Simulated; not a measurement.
## GW calculation of CaI$_{2}$

CaI$_{2}$ (P-3m1, 3 atoms in the cell), computed with DFT, PBE, plane waves, PAW, no spin polarisation.

The structure was built on a prototype by a generator. Some settings of this run were made unusual or wrong on purpose. The geometry comes from this level: r2scan-rvv10. Figures and captions count atoms from 1; the log counts them from 0 in places.

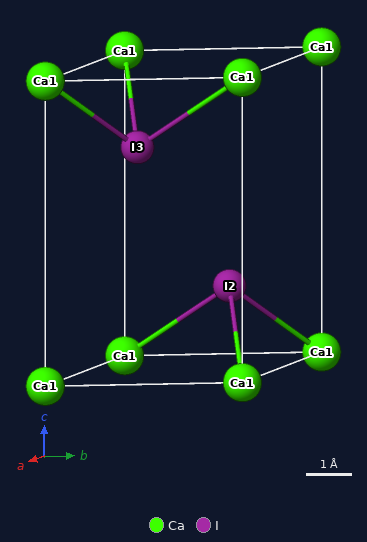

The structure (ball-and-stick view of the cell of the calculation, seen slightly off an axis; atoms are numbered from 1 in the order of the input). An atom can appear more than once, as a periodic image. Near neighbours in the periodic cell (some may lie outside the picture): Ca has 6 I at 3.13 Å; I has 3 Ca at 3.13 Å.

Input file:
```yaml
crystal:
  lattice:
    - [4.4679960531, 0.0, 0.0]
    - [-2.2339980266, 3.869398086, 0.0]
    - [0.0, 0.0, 6.9731824138]
  atoms:
    - { symbol: Ca, position: [0.0, 0.0, 0.0] }
    - { symbol: I, position: [0.3333333333, 0.6666666667, 0.2540945269] }
    - { symbol: I, position: [0.6666666667, 0.3333333333, 0.7459054731] }
kpoints:
  mp_grid: { grid: [3, 3, 2] }
hamiltonian:
  xc: pbe
scf:
  occupations: { method: fixed }
gw:
  n_empty_bands: 8
  ecut_chi: 80
  qp_bands: [v1, c1]
  qp_kpoints: band_edges
  screening: { model: contour_deformation }
```

Launch command:
```bash
dft run input.yaml --threads 4 --pin off --max-ram 3686MiB --backend cpu --events-out ev --progress --plain --runs-dir out
```

Output:
```
Engine: dft, aarch64-unknown-linux-gnu
Pseudopotentials: kind: paw
Pseudopotential: Ca, paw, valence charge 10, recommended cutoff 420 eV (normal), Ca.paw
Pseudopotential: I, paw, valence charge 17, recommended cutoff 420 eV (normal), I.paw
Functional definition: PBE
  parameter kappa = 0.804
  parameter beta = 0.06672455060314922
  exchange = pbe_x(kappa = kappa, mu = beta*pi^2/3)
  correlation = pbe_c(beta = beta)
Crystal: 3 atoms, lattice volume = 120.556 Å³
Basis set: ecut = 420 eV, 2357 PW (Γ)
Bands: 27, of which v1, the nominal top of the filled ones, is band 22 counted from 1 (21 counted from 0)
Symmetry: 12 space group operations
Space group: P-3m1 (ITA 164), of the structure as read, at distance tolerance 4.9e-5 Å
k-points: 6 of 18
Non-local potential: Ca, projectors of the file, l = 0: 3, l = 1: 2, l = 2: 2
Non-local potential: I, projectors of the file, l = 0: 2, l = 1: 2, l = 2: 2, l = 3: 2
PAW form: soft (Blöchl's): semilocal exchange-correlation on the pseudo side does not see the compensation charge
PAW one-centre angular grid: Ca, 110 points (default); XC on 64 Gauss nodes
PAW one-centre angular grid: I, 590 points (default); XC on 64 Gauss nodes
Initial density: superposition of atomic densities (neutral atoms: chi_scale 0, normalization atom), corrected by the library's trained network
Initial wavefunctions: pseudopotential atomic-orbital guess
Functional: x = pbe(κ = 0.804, μ = 0.2195149727645171), c = pbe(β = 0.06672455060314922)
SCF iter   1: F=—  HF=-16847.546177 eV  |F-HF|=—  |Δ(HF+E_count)|=         —  Δρ=4.59e-4  dr2=3.09e-4  ethr=1.77e-3  ⟨swp⟩=7.3  Hψ=743  notcnv=0  defer=14
preconditioner: auto → Resta (q_TF=auto, 2.306 Å⁻¹)  ε∞=3.3  [insulator: Δε(μ)=3.662 eV  Ē_g=8.867 eV  n_scr=22 (ndim 8)  ℏωp=13.5 eV  f_vac=0.110  ε∞_Penn≈3.3]
SCF iter   2: F=—  HF=-16847.546292 eV  |F-HF|=—  |Δ(HF+E_count)|=   1.15e-4  Δρ=2.37e-4  dr2=4.95e-5  ethr=7.02e-7  ⟨swp⟩=4.3  Hψ=445  notcnv=0  defer=18
SCF iter   3: F=—  HF=-16847.546368 eV  |F-HF|=—  |Δ(HF+E_count)|=   7.60e-5  Δρ=1.33e-4  dr2=1.43e-5  ethr=1.12e-7  ⟨swp⟩=2.2  Hψ=200  notcnv=0  defer=16
SCF iter   4: F=—  HF=-16847.546407 eV  |F-HF|=—  |Δ(HF+E_count)|=   3.89e-5  Δρ=2.22e-5  dr2=7.40e-7  ethr=3.26e-8  ⟨swp⟩=2.0  Hψ=204  notcnv=0  defer=18
SCF iter   5: F=—  HF=-16847.546408 eV  |F-HF|=—  |Δ(HF+E_count)|=   4.92e-7  Δρ=9.38e-6  dr2=2.49e-7  ethr=1.68e-9  ⟨swp⟩=2.2  Hψ=286  notcnv=0  defer=18
SCF iter   6: F=-16847.546408 eV  HF=-16847.546408 eV  |F-HF|=1.17e-8  |Δ(HF+E_count)|=   2.15e-7  Δρ=3.32e-6  dr2=1.87e-8  ethr=2.27e-10  ⟨swp⟩=13.0  Hψ=848  notcnv=0
SCF 1 converged in 6 iterations: F = -16847.546408 eV  dr2 = 1.87e-8
  greatest PAW one-centre occupation: 0.999 electrons in one spin orbital (limit 2), on the I atom at site 2 (counted from 0), in its partial waves of l = 2
```

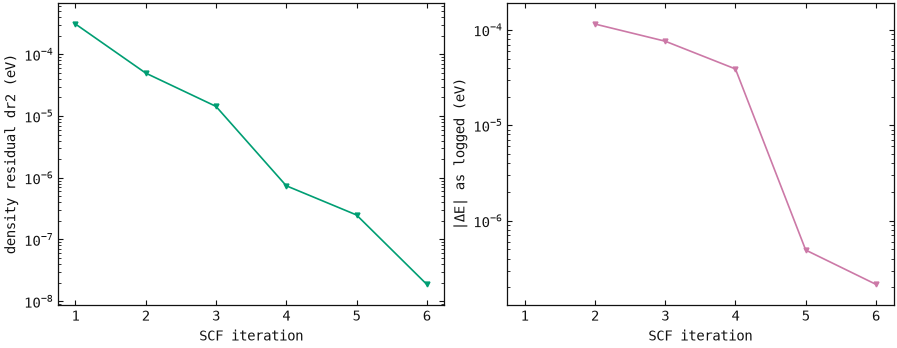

Convergence of the self-consistent field: density residual dr2 and size of the energy change against the SCF iteration. The residual falls at every step.

```
NSCF: frozen V_eff on 6 k-points
G₀W₀ screening: q 1/6
G₀W₀ screening: q 2/6 (q-point 3)
G₀W₀ screening: q 3/6 (q-point 4)
G₀W₀ screening: q 4/6 (q-point 5)
G₀W₀ screening: q 5/6 (q-point 6)
G₀W₀ screening: q 6/6 (q-point 2)
G₀W₀ self-energy: k 1/4
G₀W₀ self-energy: k 2/4
G₀W₀ self-energy: k 3/4
G₀W₀ self-energy: k 4/4
NSCF: frozen V_eff on 1 k-points
NSCF: frozen V_eff on 1 k-points
SCF converged after 6 iterations
Free energy (F): -16847.546408 eV
Harris-Foulkes:  -16847.546408 eV  (|F-HF|=1.17e-8)
Internal energy: -16847.546408 eV  (E = F + TS)
E sigma→0 (E₀):  -16847.546408 eV
Fermi energy:    4.272537 eV
--- Per-component energies (eV) ---
  E_band       = -947.013809
  E_kinetic    = 655.703627
  E_local      = -5067.377341  (includes V_loc(G=0)·N_el)
  E_nonlocal   = -117.070146
  E_hartree    = 2455.252863
  E_xc         = -393.783081
  E_vxc        = -428.909719  (∫ρ·V_xc dr)
  E_paw        = -10492.107329  (= ΣΔE_a)
  E_vpaw       = -899.861824  (= ΣTr[D̂ρ^β])
  E_aug_tail   = -0.000031  (compensation charges beyond the density's cutoff)
  E_ewald      = -3888.164969
  E_smearing   = -0.000000  (= −TS)
  E_closure    = 0.000000  (closes the sum)
  Σ components = -16847.546408   (vs F -16847.546408, Δ=0.00e0)
--- Band table (eV; the first three rows and the last of 6) ---
  k-point 0: bands = ["-39.1824", "-39.1824", "-39.1823", "-39.1823", "-39.1785", "-39.1785", "-39.1783", "-39.1783", "-39.1768", "-39.1767", "-35.6288", "-16.6574", "-16.6232", "-16.6232", "-7.2603", "-6.7528", "1.5794", "3.2802", "3.2802", "4.0465", "4.0465", "4.2725", "8.4643", "8.6559", "8.6559", "8.8436", "9.4554"]
  k-point 1: bands = ["-39.1825", "-39.1825", "-39.1823", "-39.1823", "-39.1785", "-39.1785", "-39.1783", "-39.1783", "-39.1768", "-39.1767", "-35.6288", "-16.6575", "-16.6232", "-16.6232", "-7.0887", "-6.9506", "2.4007", "2.9899", "3.3824", "3.3824", "3.9047", "3.9047", "8.5406", "8.6069", "8.6069", "9.6525", "9.8945"]
  k-point 2: bands = ["-39.1826", "-39.1824", "-39.1823", "-39.1821", "-39.1785", "-39.1785", "-39.1784", "-39.1782", "-39.1767", "-39.1766", "-35.6272", "-16.6553", "-16.6473", "-16.6294", "-6.9653", "-6.7380", "2.0727", "2.3615", "2.6410", "3.1955", "3.5653", "3.6487", "7.9299", "9.2715", "9.3725", "9.9122", "10.0265"]
  k-point 5: bands = ["-39.1825", "-39.1823", "-39.1823", "-39.1823", "-39.1784", "-39.1784", "-39.1784", "-39.1783", "-39.1766", "-39.1766", "-35.6264", "-16.6512", "-16.6512", "-16.6436", "-6.7668", "-6.7668", "2.1196", "2.1196", "2.3113", "2.6819", "3.5185", "3.5185", "9.0141", "9.0141", "9.0472", "10.2197", "10.2197"]
--- G₀W₀: contour deformation, 5 samples at zero and on the imaginary axis and 1 off it, 18 q-points, 8 empty bands' worth ---
  eigenvalues of the whole cell's RPA ε∞ on this k-mesh (on a slab, of 1 + 4πα/V) = 2.9626, 3.6692, 3.6692; static W/v taken at q = 0 is 0.289074
  bands read: the sum over 30 bands ends inside a degenerate multiplet in 2 slots, whose members it reads at an even weight; the widest, k=0: bands 30 to 31 (counted from 1) at 1/2 each
  gw.qp_kpoints: band_edges: 4 of 6 stored k-points solved, in 1 pass; an edge of the gap read off the rows below is read off those points alone
    valence top: of the k-points left out ik 5 came nearest to being solved in a further pass, in band 22 (counted from 1, as in the quasiparticle table): it holds the edge there only if its correction is more favourable than any solved in that band by at least 0.754 eV; those differ by 0.169 eV
    conduction bottom: of the k-points left out ik 4 came nearest to being solved in a further pass, in band 23 (counted from 1, as in the quasiparticle table): it holds the edge there only if its correction is more favourable than any solved in that band by at least 0.605 eV; those differ by 0.398 eV
  `?` marks the rows in doubt; gw_qp.tsv's column doubts and the gw_qp event give each row's grounds
    ik  band        ε_KS         Σx   Σc(E_QP)       V_xc       Z   E_QP_lin       E_QP  E_QP is
     0    22      4.2725   -17.8400     2.5015   -14.9949  0.8172     3.9270     3.9289  root
     0    23      8.4643    -5.6471    -2.4008   -10.1738  0.8384    10.6708    10.5902  root
     1    22      3.9047   -17.6948     2.5826   -14.6682  0.8157     3.4574     3.4608  root
     1    23      8.5406    -6.2123    -3.2032   -11.9393  0.8034    11.2206    11.0644  root ?
     2    22      3.6487   -17.1649     2.5453   -14.1783  0.8066     3.2038     3.2073  root
     2    23      7.9299    -6.0342    -2.9892   -11.3962  0.8089    10.4206    10.3027  root ?
     3    22      3.5487   -17.2070     2.6059   -14.0884  0.8072     3.0312     3.0361  root
     3    23      8.0042    -6.0713    -3.1102   -11.6226  0.8052    10.5761    10.4453  root ?
```

What the run reported:

| quantity | value |
| --- | --- |
| outcome | converged |
| space group (tolerance 0.01 Å) | P-3m1 (164) |
| electrons treated | 44 |
| free energy | −16847.5464 eV |
| Fermi energy | 4.273 eV |
| gap on the k-point mesh | 3.66 eV |
| quasiparticle gap on the mesh | 6.37 eV |
| hardware | 4 threads of Arm Neoverse V1, 112 GiB of memory available, shared host |
| wall time | 2.1 s (CPU time 6.5 s) |
| peak memory | 0.34 GiB |

What went wrong:

Some settings of this run were drawn to be unusual or wrong. It converged; results that depend on the unusual settings are not reference values. The GW levels are not extrapolated in basis or mesh.
